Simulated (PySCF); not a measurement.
**C$_{2}$H$_{6}$N$_{2}$Si$_{2}$: one change and its effect**

System: C$_{2}$H$_{6}$N$_{2}$Si$_{2}$.
Method of run 1: TDDFT HF/def2-SVPD, vertical, gas phase, core orbitals frozen in the response (PySCF 2.14.0).

The geometry comes from this level: PBE0-D3(BJ)/def2-SVP. Text and figures count atoms from 1; the logs count them from 0 in places.

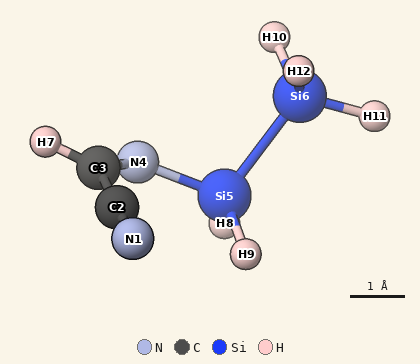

Fig. 1: The input geometry (ball-and-stick view, seen at a tilt; atoms are numbered from 1 in the order of the input).

**Input file, run 1**
```
{"job": {"kind": "uv", "xc": "HF", "basis": "def2-SVPD", "ip": true}, "charge": 0, "multiplicity": 1}
N      2.140119     1.460468    -1.784361
C      1.953602     0.845729    -0.819751
C      1.697719     0.075459     0.387693
N      0.749189    -0.746100     0.538094
Si    -0.550801    -1.191116    -0.571765
Si    -2.445674    -0.080154     0.252614
H      2.416258     0.265700     1.205205
H     -0.702027    -2.669830    -0.468940
H     -0.272578    -0.811273    -1.994359
H     -2.642594    -0.419315     1.693410
H     -3.650813    -0.494949    -0.528353
H     -2.247801     1.394342     0.110309
```

The first line tells a small driver script what to run in PySCF; the rest is the geometry in Å.

Launched with:
```bash
OMP_NUM_THREADS=1 python <driver script> task.json out
```

Hardware: 1 CPU thread, shared host.

**Output (run 1)**
```
final grid: 100488 points
cycle   1  E = -765.4991160836  dE =  5.307e-01  |g| = 6.534e-01  |ddm| = 4.281e+00
cycle   2  E = -765.5787340041  dE = -7.962e-02  |g| = 5.429e-01  |ddm| = 1.272e+00
cycle   3  E = -765.6424142907  dE = -6.368e-02  |g| = 9.273e-02  |ddm| = 7.001e-01
cycle   4  E = -765.6461107423  dE = -3.696e-03  |g| = 2.867e-02  |ddm| = 2.384e-01
cycle   5  E = -765.6464789923  dE = -3.683e-04  |g| = 1.071e-02  |ddm| = 8.994e-02
cycle   6  E = -765.6465233977  dE = -4.441e-05  |g| = 4.264e-03  |ddm| = 3.095e-02
cycle   7  E = -765.6465374374  dE = -1.404e-05  |g| = 1.958e-03  |ddm| = 1.342e-02
cycle   8  E = -765.6465400857  dE = -2.648e-06  |g| = 7.038e-04  |ddm| = 6.779e-03
cycle   9  E = -765.6465406102  dE = -5.245e-07  |g| = 2.769e-04  |ddm| = 2.767e-03
cycle  10  E = -765.6465407026  dE = -9.241e-08  |g| = 1.157e-04  |ddm| = 1.004e-03
cycle  11  E = -765.6465407236  dE = -2.100e-08  |g| = 5.357e-05  |ddm| = 3.931e-04
cycle  12  E = -765.6465407284  dE = -4.759e-09  |g| = 2.486e-05  |ddm| = 1.915e-04
cycle  13  E = -765.6465407290  dE = -6.476e-10  |g| = 1.030e-05  |ddm| = 9.292e-05
converged SCF energy = -765.6465407290

Static polarisability (au): isotropic 88.338, principal 76.105 79.709 109.201

Singlet excitations
state   eV       nm        f      main configurations
  1   4.1856    296.2   0.00115   H-1->L 0.80
  2   6.0887    203.6   0.00023   H-5->L 0.49, H-4->L 0.08
  3   6.3363    195.7   0.31737   H->L 0.43, H-2->L 0.30
  4   7.1196    174.1   0.00097   H-2->L+11 0.22, H-2->L+7 0.10
  5   7.4546    166.3   0.11516   H->L 0.27, H-2->L 0.11
  6   7.8281    158.4   0.20581   H->L+4 0.16, H->L+2 0.15, H->L+1 0.15
  7   8.1088    152.9   0.11226   H->L+5 0.71
  8   8.4864    146.1   0.03594   H-1->L+1 0.39, H-1->L+3 0.17, H-1->L+4 0.14
  9   8.7091    142.4   0.11128   H-2->L 0.24, H-7->L 0.16, H->L+1 0.10
 10   8.7438    141.8   0.02600   H->L+1 0.31, H->L+2 0.26, H->L+3 0.12

Triplet excitations (Tamm-Dancoff, eV): 3.4416 3.4798 5.2634 5.7393
Vertical ionisation energy (delta-SCF) = 8.8296 eV
```

The input of run 2 differs as follows (lines with − go, lines with + come):
```diff
-"xc": "HF"
+"xc": "PBE"
```

What does this change do to the results?

The total energies belong to different methods, so their difference says nothing on which is more stable or more accurate. The HOMO goes from −10.95 to −6.64 eV. The LUMO goes from 1.27 to −3.55 eV. The lowest excitation goes from 4.19 to 3.32 eV. The strongest computed line goes from 6.34 to 4.25 eV (the strongest in each run, whichever transition that is). The method changes from HF to PBE. Exact exchange removes part of the self-interaction error of semilocal functionals, which pushes filled and empty levels apart. The SCF takes 16 iterations against 13.

**Output (run 2)**
```
coarse grid: 11264 points
cycle   1  E = -767.2441458856  dE =  3.633e-01  |g| = 4.950e-01  |ddm| = 4.660e+00
cycle   2  E = -766.8570124876  dE =  3.871e-01  |g| = 1.387e+00  |ddm| = 2.657e+00
cycle   3  E = -767.2965106596  dE = -4.395e-01  |g| = 1.687e-01  |ddm| = 1.778e+00
cycle   4  E = -767.2997733417  dE = -3.263e-03  |g| = 1.259e-01  |ddm| = 3.498e-01
cycle   5  E = -767.3030299351  dE = -3.257e-03  |g| = 4.608e-02  |ddm| = 1.902e-01
cycle   6  E = -767.3036133823  dE = -5.834e-04  |g| = 8.541e-03  |ddm| = 6.815e-02
cycle   7  E = -767.3036378377  dE = -2.446e-05  |g| = 2.583e-03  |ddm| = 1.554e-02
cycle   8  E = -767.3036396699  dE = -1.832e-06  |g| = 4.512e-04  |ddm| = 3.994e-03
final grid: 100488 points
cycle   9  E = -767.4265490550  dE = -1.395e-05  |g| = 6.810e-03  |ddm| = 6.913e-02
cycle  10  E = -767.4265170641  dE =  3.199e-05  |g| = 1.364e-02  |ddm| = 3.449e-02
cycle  11  E = -767.4265565445  dE = -3.948e-05  |g| = 4.231e-03  |ddm| = 2.266e-02
cycle  12  E = -767.4265607866  dE = -4.242e-06  |g| = 7.435e-04  |ddm| = 4.442e-03
cycle  13  E = -767.4265609139  dE = -1.274e-07  |g| = 3.628e-04  |ddm| = 1.279e-03
cycle  14  E = -767.4265609453  dE = -3.138e-08  |g| = 8.921e-05  |ddm| = 4.725e-04
cycle  15  E = -767.4265609473  dE = -1.995e-09  |g| = 1.066e-05  |ddm| = 1.279e-04
cycle  16  E = -767.4265609473  dE = -3.433e-11  |g| = 3.195e-06  |ddm| = 2.447e-05
converged SCF energy = -767.4265609473

Static polarisability (au): isotropic 100.143, principal 83.816 88.772 127.841

Singlet excitations
state   eV       nm        f      main configurations
  1   3.3204    373.4   0.00089   H->L 1.00
  2   4.2494    291.8   0.13611   H-1->L 0.93
  3   4.9846    248.7   0.01156   H-2->L 0.87, H-3->L 0.10
  4   5.2606    235.7   0.01757   H-4->L 0.48, H-3->L 0.47
  5   5.3932    229.9   0.00282   H-5->L 0.82, H-4->L 0.10
  6   5.4177    228.9   0.01136   H->L+1 0.89, H-5->L 0.09
  7   5.6305    220.2   0.01774   H-6->L 0.49, H-7->L 0.25, H-4->L 0.12
  8   5.8984    210.2   0.00747   H-6->L 0.44, H-7->L 0.31, H->L+2 0.14
  9   5.9499    208.4   0.00527   H->L+2 0.55, H-7->L 0.32
 10   6.0135    206.2   0.00999   H->L+3 0.89

Triplet excitations (Tamm-Dancoff, eV): 2.7480 3.5237 4.5777 4.9172
Vertical ionisation energy (delta-SCF) = 9.7016 eV
Vertical electron affinity (delta-SCF) = 0.7790 eV
```

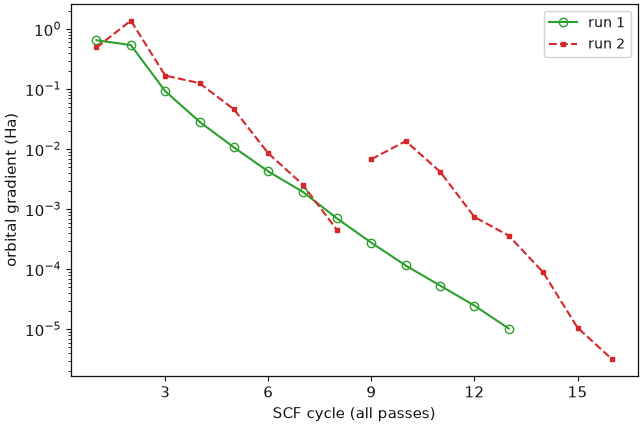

Fig. 2: Convergence of the two runs: orbital gradient against the SCF cycle. A break in a curve parts two SCF passes (coarse and final grid). Run 1 takes 13 cycles in all, and run 2 takes 16.

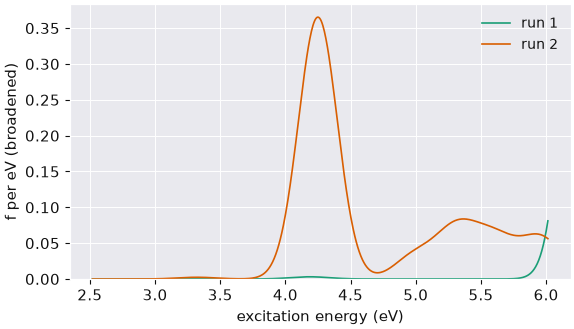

Fig. 3: Absorption of the two runs from their computed states, each broadened by a Gaussian of 0.35 eV full width; the range ends where the shorter list of states ends.

**The two runs side by side**

| quantity | run 1 | run 2 |
| --- | --- | --- |
| outcome | converged | converged |
| total energy (hartree) | −765.646541 | −767.426561 |
| HOMO (eV) | −10.95 | −6.64 |
| LUMO (eV) | 1.27 | −3.55 |
| dipole moment (D) | 2.08 | 2.09 |
| lowest excitation (eV) | 4.19 | 3.32 |
| SCF iterations | 13 | 16 |
| strongest computed line (eV) | 6.34 | 4.25 |
| basis functions | 176 | 176 |
| wall time (shared host) | 27 s | 1.8 min |

Hardware used for the timed runs behind this: one thread of Arm Neoverse V1. The machines were shared with other jobs.
